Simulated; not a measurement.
# SnGe3O8: the cell at several levels of theory

How does the equilibrium cell of SnGe3O8 in the rutile host structure depend on the functional? It is relaxed with PBE, r2SCAN and PBEsol. This is a trial cell built on a prototype, not taken from a measured structure, and it needn't be the compound's ground state.

Program: an electronic-structure code. PAW datasets, plane waves, zero pressure. These are computed values for a spin-unpolarised cell that may be hypothetical; none is a measurement.

### Step 1. The system as given

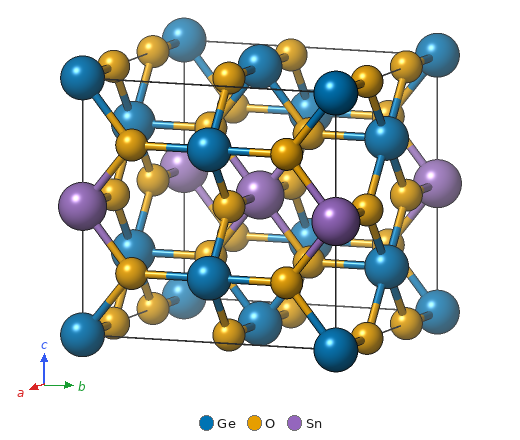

The cell seen slightly off an axis (germanium blue, oxygen amber, tin purple). The conventional cell is drawn.

As a file:

```cif
data_structure
_symmetry_space_group_name_H-M 'P 1'
_symmetry_Int_Tables_number 1
_cell_length_a 4.5796
_cell_length_b 4.5796
_cell_length_c 6.1657
_cell_angle_alpha 90.000
_cell_angle_beta 90.000
_cell_angle_gamma 90.000
_cell_volume 129.31
loop_
_atom_site_label
_atom_site_type_symbol
_atom_site_fract_x
_atom_site_fract_y
_atom_site_fract_z
_atom_site_occupancy
Ge1 Ge 0.50000 0.50000 0.25000 1
Ge2 Ge 0.00000 0.00000 0.00000 1
O1 O 0.19403 0.19403 0.25000 1
O2 O 0.80597 0.80597 0.25000 1
O3 O 0.69403 0.30597 0.00000 1
O4 O 0.30597 0.69403 0.00000 1
Ge3 Ge 0.50000 0.50000 0.75000 1
Sn1 Sn 0.00000 0.00000 0.50000 1
O5 O 0.19403 0.19403 0.75000 1
O6 O 0.80597 0.80597 0.75000 1
O7 O 0.69403 0.30597 0.50000 1
O8 O 0.30597 0.69403 0.50000 1
```

### Step 2. PBE: cell and atoms

The input, input.yaml:

```yaml
crystal:
  lattice:
    - [3.23829442, -3.23829442, 0.0]
    - [3.23829442, 3.23829442, 0.0]
    - [0.0, 0.0, 6.16568933]
  atoms:
    - { symbol: Ge, position: [0.5, 0.5, 0.25] }
    - { symbol: Ge, position: [0.0, 0.0, 0.0] }
    - { symbol: O, position: [0.1940277, 0.1940277, 0.25] }
    - { symbol: O, position: [0.8059723, 0.8059723, 0.25] }
    - { symbol: O, position: [0.6940277, 0.3059723, 0.0] }
    - { symbol: O, position: [0.3059723, 0.6940277, 0.0] }
    - { symbol: Ge, position: [0.5, 0.5, 0.75] }
    - { symbol: Sn, position: [0.0, 0.0, 0.5] }
    - { symbol: O, position: [0.1940277, 0.1940277, 0.75] }
    - { symbol: O, position: [0.8059723, 0.8059723, 0.75] }
    - { symbol: O, position: [0.6940277, 0.3059723, 0.5] }
    - { symbol: O, position: [0.3059723, 0.6940277, 0.5] }
kpoints:
  mp_grid: { grid: [6, 6, 4] }
hamiltonian:
  xc: pbe
scf:
  occupations: { method: fermi_dirac, width: 0.02 }
relax:
  f_tol: 0.005
  cell: {}
```

The log of the run:

```text
Engine: dft, x86_64-unknown-linux-gnu
Pseudopotentials: kind: paw
Pseudopotential: Ge, paw, valence charge 14, recommended cutoff 420 eV (normal), Ge.paw
Pseudopotential: O, paw, valence charge 6, recommended cutoff 420 eV (normal), O.paw
Pseudopotential: Sn, paw, valence charge 14, recommended cutoff 420 eV (normal), Sn.paw
Functional definition: PBE
  parameter kappa = 0.804
  parameter beta = 0.06672455060314922
  exchange = pbe_x(kappa = kappa, mu = beta*pi^2/3)
  correlation = pbe_c(beta = beta)
Crystal: 12 atoms, lattice volume = 129.314 Å³
Basis set: ecut = 420 eV, 2517 PW (Γ), exchange–correlation on 64×64×90 points (8 copies of the dense FFT grid, shifted against one another)
Bands: 64, of which v1, the nominal top of the filled ones, is band 52 counted from 1 (51 counted from 0)
Symmetry: 8 space group operations
Space group: Cmmm (ITA 65), of the structure as read, at distance tolerance 5.1e-5 Å
k-points: 39 of 144
Non-local potential: Ge, projectors of the file, l = 0: 2, l = 1: 2, l = 2: 3, l = 3: 1
Non-local potential: O, projectors of the file, l = 0: 2, l = 1: 2, l = 2: 1
Non-local potential: Sn, projectors of the file, l = 0: 2, l = 1: 2, l = 2: 2, l = 3: 2
PAW form: soft (Blöchl's): semilocal exchange-correlation on the pseudo side does not see the compensation charge
PAW one-centre angular grid: Ge, 590 points (default); XC on 64 Gauss nodes
PAW one-centre angular grid: O, 110 points (default); XC on 64 Gauss nodes
PAW one-centre angular grid: Sn, 590 points (default); XC on 64 Gauss nodes
Initial density: superposition of atomic densities (neutral atoms: chi_scale 0, normalization atom), corrected by the library's trained network
Initial wavefunctions: pseudopotential atomic-orbital guess
Functional: x = pbe(κ = 0.804, μ = 0.2195149727645171), c = pbe(β = 0.06672455060314922)
SCF iter   1: F=—  HF=-23446.732047 eV  |F-HF|=—  |Δ(HF+E_count)|=         —  Δρ=1.91e-3  dr2=2.13e-3  ethr=1.77e-3  ⟨swp⟩=6.1  Hψ=9808  notcnv=0  defer=9
preconditioner: auto → Resta (q_TF=auto, 2.631 Å⁻¹)  ε∞=3.6  [insulator: Δε(μ)=0.352 eV  Ē_g=20.824 eV  σ=0.020 eV  W_gap=1.00  n_scr=36 (ndim 8)  ℏωp=33.3 eV  f_vac=0.021  D(μ)=0.00/eV (n_scr^D=0)  ε∞_Penn≈3.6]
SCF iter   2: F=—  HF=-23446.731656 eV  |F-HF|=—  |Δ(HF+E_count)|=   3.91e-4  Δρ=1.01e-3  dr2=6.04e-4  ethr=2.04e-6  ⟨swp⟩=2.2  Hψ=5055  notcnv=0  defer=176
SCF iter   3: F=—  HF=-23446.732503 eV  |F-HF|=—  |Δ(HF+E_count)|=   8.47e-4  Δρ=4.67e-4  dr2=2.42e-4  ethr=5.81e-7  ⟨swp⟩=2.0  Hψ=4272  notcnv=0  defer=176
SCF iter   4: F=—  HF=-23446.732506 eV  |F-HF|=—  |Δ(HF+E_count)|=   3.51e-6  Δρ=1.13e-4  dr2=1.39e-5  ethr=2.33e-7  ⟨swp⟩=2.0  Hψ=4271  notcnv=0  defer=176
SCF iter   5: F=—  HF=-23446.732657 eV  |F-HF|=—  |Δ(HF+E_count)|=   1.51e-4  Δρ=7.93e-5  dr2=6.59e-6  ethr=1.34e-8  ⟨swp⟩=2.0  Hψ=4272  notcnv=0  defer=176
SCF iter   6: F=—  HF=-23446.732654 eV  |F-HF|=—  |Δ(HF+E_count)|=   2.95e-6  Δρ=2.86e-5  dr2=6.62e-7  ethr=6.34e-9  ⟨swp⟩=2.0  Hψ=4272  notcnv=0  defer=176
SCF iter   7: F=—  HF=-23446.732655 eV  |F-HF|=—  |Δ(HF+E_count)|=   5.09e-7  Δρ=1.35e-5  dr2=1.84e-7  ethr=6.37e-10  ⟨swp⟩=2.0  Hψ=4272  notcnv=0  defer=176
SCF iter   8: F=-23446.732655 eV  HF=-23446.732655 eV  |F-HF|=1.26e-9  |Δ(HF+E_count)|=   2.31e-9  Δρ=4.17e-6  dr2=1.53e-8  ethr=9.62e-11  ⟨swp⟩=5.0  Hψ=8161  notcnv=0
SCF 1 converged in 8 iterations: F = -23446.732655 eV  dr2 = 1.53e-8
relax step   1: F+E_penalty+E_count = -23446.73265456 eV  Δ(F+E_penalty+E_count) = +0.000e0 eV  max|allowed force component| = 2.921e0 eV/Å  Δτ_max = 0.0000 Å  P = -4.454 GPa  Ω = 129.314 Å³  (8 SCF iters, dr2 threshold 1.00e-7 eV, accepted)
[... from here on, the SCF cycles and remarks between the steps are left out ...]
relax step   2: F+E_penalty+E_count = -23447.48446014 eV  Δ(F+E_penalty+E_count) = -7.518e-1 eV  max|allowed force component| = 6.084e-1 eV/Å  Δτ_max = 0.0786 Å  P = -4.428 GPa  Ω = 127.696 Å³  energy of the carried Pulay correction = +8.235e-3 eV  (7 SCF iters, dr2 threshold 1.20e-6 eV, accepted)
relax step   3: F+E_penalty+E_count = -23447.60468514 eV  Δ(F+E_penalty+E_count) = -1.202e-1 eV  max|allowed force component| = 2.090e-1 eV/Å  Δτ_max = 0.0333 Å  P = +0.411 GPa  Ω = 124.791 Å³  energy of the carried Pulay correction = +2.329e-2 eV  (7 SCF iters, dr2 threshold 1.20e-6 eV, accepted)
relax step   4: F+E_penalty+E_count = -23447.60910589 eV  Δ(F+E_penalty+E_count) = -4.421e-3 eV  max|allowed force component| = 9.231e-2 eV/Å  Δτ_max = 0.0042 Å  P = +0.087 GPa  Ω = 125.107 Å³  energy of the carried Pulay correction = +2.164e-2 eV  (5 SCF iters, dr2 threshold 1.20e-6 eV, accepted)
relax step   5: F+E_penalty+E_count = -23447.60986262 eV  Δ(F+E_penalty+E_count) = -7.567e-4 eV  max|allowed force component| = 3.539e-2 eV/Å  Δτ_max = 0.0044 Å  P = -0.028 GPa  Ω = 125.320 Å³  energy of the carried Pulay correction = +2.053e-2 eV  (5 SCF iters, dr2 threshold 5.33e-7 eV, accepted)
relax step   6: F+E_penalty+E_count = -23447.60982723 eV  Δ(F+E_penalty+E_count) = +3.539e-5 eV  max|allowed force component| = 8.315e-3 eV/Å  Δτ_max = 0.0017 Å  P = +0.000 GPa  Ω = 125.361 Å³  energy of the carried Pulay correction = +2.031e-2 eV  (5 SCF iters, dr2 threshold 7.83e-8 eV, accepted)
relax step   7: F+E_penalty+E_count = -23447.60983213 eV  Δ(F+E_penalty+E_count) = -4.900e-6 eV  max|allowed force component| = 5.796e-5 eV/Å  Δτ_max = 0.0002 Å  P = -0.000 GPa  Ω = 125.361 Å³  energy of the carried Pulay correction = +2.031e-2 eV  (4 SCF iters, dr2 threshold 4.32e-9 eV, accepted)
relax step   8: F+E_penalty+E_count = -23447.59538690 eV  Δ(F+E_penalty+E_count) = +1.445e-2 eV  max|allowed force component| = 1.351e-3 eV/Å  Δτ_max = 0.0000 Å  P = -0.207 GPa  Ω = 125.361 Å³  stress off target by 3.93e-1 GPa  SCF on the basis re-selected at this cell (its energy is not comparable with the rows above)  (7 SCF iters)
relax step   9: F+E_penalty+E_count = -23447.59602569 eV  Δ(F+E_penalty+E_count) = -6.388e-4 eV  max|allowed force component| = 3.661e-3 eV/Å  Δτ_max = 0.0001 Å  P = +0.013 GPa  Ω = 125.255 Å³  energy of the carried Pulay correction = +5.059e-4 eV  (4 SCF iters, dr2 threshold 3.86e-7 eV, accepted)
relax step  10: F+E_penalty+E_count = -23447.59552789 eV  Δ(F+E_penalty+E_count) = +4.978e-4 eV  max|allowed force component| = 3.587e-3 eV/Å  Δτ_max = 0.0000 Å  P = +0.009 GPa  Ω = 125.255 Å³  stress off target by 1.34e-2 GPa  SCF on the basis re-selected at this cell (its energy is not comparable with the rows above)  (6 SCF iters)
basis re-selected at this cell: Δ(F+E_penalty+E_count) = +4.978e-4 eV, ΔP = -0.004 GPa vs the last step (what re-selecting the basis moved, of the pressure what is left beyond the Pulay correction that the steps carried, after the strain that the cell walked since its last selection, with what the two solves' SCF thresholds leave and, on support functions, any second-order correction that the steps lacked; it is no measure of the basis error at this ecutwfc). This SCF's stress stands 1.34e-2 GPa from its target on what of the cell is left free (relax.cell.stress_tol is 5.00e-2 GPa) and its largest allowed force component is 3.59e-3 eV/Å (relax.f_tol is 5.00e-3 eV/Å): within both
SCF converged after 6 iterations
Free energy (F): -23447.595528 eV
Harris-Foulkes:  -23447.595528 eV  (|F-HF|=3.64e-12)
Internal energy: -23447.595528 eV  (E = F + TS)
E sigma→0 (E₀):  -23447.595528 eV
Fermi energy:    9.878222 eV
--- Per-component energies (eV) ---
  E_band       = -412.993423
  E_kinetic    = 1931.543227
  E_local      = -9944.289045  (includes V_loc(G=0)·N_el)
  E_nonlocal   = 1631.641783
  E_hartree    = 4320.190110
  E_xc         = -1192.202203
  E_vxc        = -1036.295523  (∫ρ·V_xc dr)
  E_paw        = -11496.107496  (= ΣΔE_a)
  E_vpaw       = -1635.995021  (= ΣTr[D̂ρ^β])
  E_aug_tail   = 0.021009  (compensation charges beyond the density's cutoff)
  E_ewald      = -8698.392914
  E_smearing   = -0.000000  (= −TS)
  E_closure    = -0.000000  (closes the sum)
  Σ components = -23447.595528   (vs F -23447.595528, Δ=0.00e0)
--- Forces (eV/Å), atoms counted from 1 ---
  atom   1  Ge    -0.00000000     0.00000000    -0.00066423
  atom   2  Ge    -0.00000000    -0.00000000     0.00000000
  atom   3  O      0.00358661    -0.00000000    -0.00235404
  atom   4  O     -0.00358661     0.00000000    -0.00235404
  atom   5  O      0.00000000     0.00213542     0.00000000
  atom   6  O     -0.00000000    -0.00213542     0.00000000
  atom   7  Ge     0.00000000    -0.00000000     0.00066423
  atom   8  Sn     0.00000000     0.00000000     0.00000000
  atom   9  O      0.00358661    -0.00000000     0.00235404
  atom  10  O     -0.00358661     0.00000000     0.00235404
  atom  11  O     -0.00000000     0.00192781     0.00000000
  atom  12  O      0.00000000    -0.00192781     0.00000000
  max |Σ_I F_I| component: 2.82e-18 eV/Å
--- Stress (GPa, compression-positive) ---
        0.010672       0.000000       0.000000
        0.000000       0.013392       0.000000
        0.000000       0.000000       0.003889
  P = ⅓ Tr σ = 0.0093 GPa (0.093 kbar)
--- Band table (eV; the first three rows and the last of 39) ---
  k-point 0: bands = ["-15.0015", "-14.9584", "-14.9331", "-14.8482", "-14.8342", "-14.7562", "-14.7445", "-14.7272", "-14.7032", "-14.7012", "-14.6946", "-14.6896", "-14.6819", "-14.6563", "-14.6535", "-11.5395", "-11.4944", "-11.0455", "-10.8459", "-10.8406", "-10.5940", "-8.8486", "-8.5757", "-8.4083", "-8.0430", "-7.2253", "-7.1746", "-6.9878", "-0.2391", "0.5013", "1.3913", "3.9704", "4.2735", "4.5519", "4.7013", "4.7228", "4.7850", "4.9796", "5.5036", "5.8014", "6.4883", "6.4935", "7.1555", "7.3056", "7.5305", "7.5639", "7.7594", "7.7847", "7.7859", "8.6213", "8.7363", "9.4400", "10.3163", "14.7313", "14.8721", "15.2866", "15.5682", "16.2205", "19.1362", "19.6043", "19.7903", "19.8181", "20.2409", "20.4177"]
[... 3 lines left out ...]
--- Relaxed structure (8 steps of the walk, 8 accepted, 2 SCFs on fresh bases) ---
  F+E_penalty+E_count = -23447.59552789 eV   max|allowed force component| = 3.587e-3 eV/Å   (the final SCF, on the basis selected at the relaxed cell)
  cell:  # Å, volume = 125.2551 Å³
    - [3.2100276688296905, -3.256233639072132, 0.0]
    - [3.2100276688296905, 3.256233639072132, 0.0]
    - [0.0, 0.0, 5.991575565374977]
  atoms:
    - { symbol: Ge, position: [0.5, 0.5, 0.24330144801199713] }
    - { symbol: Ge, position: [-5.580109114381188e-21, -2.790054557190594e-20, -6.65003365218584e-19] }
    - { symbol: O, position: [0.1990605029428939, 0.1990605029428939, 0.23403493967505515] }
    - { symbol: O, position: [0.800939497057106, 0.800939497057106, 0.23403493967505515] }
    - { symbol: O, position: [0.6933477417447715, 0.30665225825522846, -6.65003365218584e-19] }
    - { symbol: O, position: [0.30665225825522846, 0.6933477417447715, -6.65003365218584e-19] }
    - { symbol: Ge, position: [0.5, 0.5, 0.7566985519880028] }
    - { symbol: Sn, position: [-5.580109114381188e-21, -2.790054557190594e-20, 0.5] }
    - { symbol: O, position: [0.1990605029428939, 0.1990605029428939, 0.765965060324945] }
    - { symbol: O, position: [0.800939497057106, 0.800939497057106, 0.765965060324945] }
    - { symbol: O, position: [0.6813185658261839, 0.3186814341738161, 0.5] }
    - { symbol: O, position: [0.3186814341738161, 0.6813185658261839, 0.5] }
```

Wall time 78 s (1 × NVIDIA H100 80GB HBM3 with 2 threads of AMD EPYC 7R13 (Zen 3), shared host); peak host memory 1.2 GiB.

The path of the relaxation:

| step | energy change (meV/atom) | largest force (eV/Å) | pressure (GPa) | volume (Å³/atom) |
| --- | --- | --- | --- | --- |
| 1 | 0.0 | 2.9207 | -4.45 | 10.776 |
| 2 | -62.7 | 0.6084 | -4.43 | 10.641 |
| 3 | -72.7 | 0.2090 | 0.41 | 10.399 |
| 4 | -73.0 | 0.0923 | 0.09 | 10.426 |
| 5 | -73.1 | 0.0354 | -0.03 | 10.443 |
| 6 | -73.1 | 0.0083 | 0.00 | 10.447 |
| 7 | -73.1 | 0.0001 | 0.00 | 10.447 |
| 8 | -71.9 | 0.0014 | -0.21 | 10.447 |
| 9 | -71.9 | 0.0037 | 0.01 | 10.438 |
| 10 | -71.9 | 0.0036 | 0.01 | 10.438 |

Step 8 solves the same cell on a plane-wave basis chosen anew, so the energy can jump there without a move.

The table lists every geometry solved, with passes on a fresh basis, whose energies don't compare exactly with the rows above.

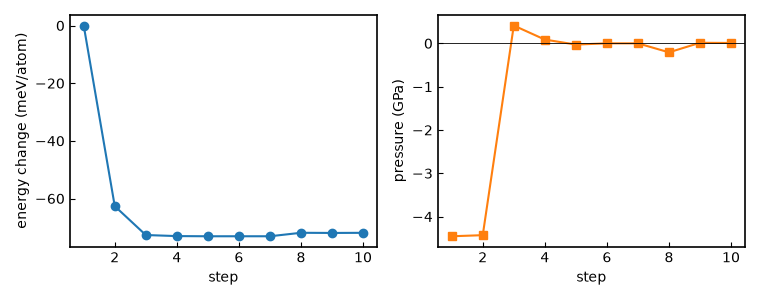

How energy and pressure fell into place.

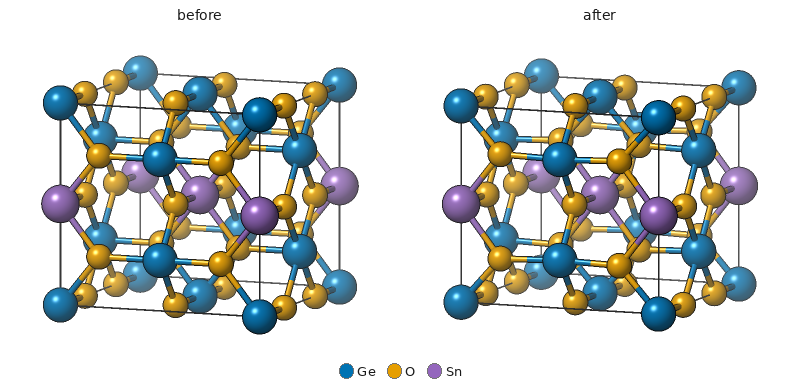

The cell before (left) and after (right), drawn at the same scale.

|  | before | after | change |
| --- | --- | --- | --- |
| a (Å) | 6.477 | 6.420 | -0.87 % |
| b (Å) | 6.477 | 6.512 | +0.55 % |
| c (Å) | 6.166 | 5.992 | -2.82 % |
| volume (Å³/atom) | 10.776 | 10.438 | -3.14 % |
| shortest distance (Å) | 1.982 | 1.897 | -4.26 % |
| space group | Cmmm | Cmmm | same |

[end of part 1 of 3]
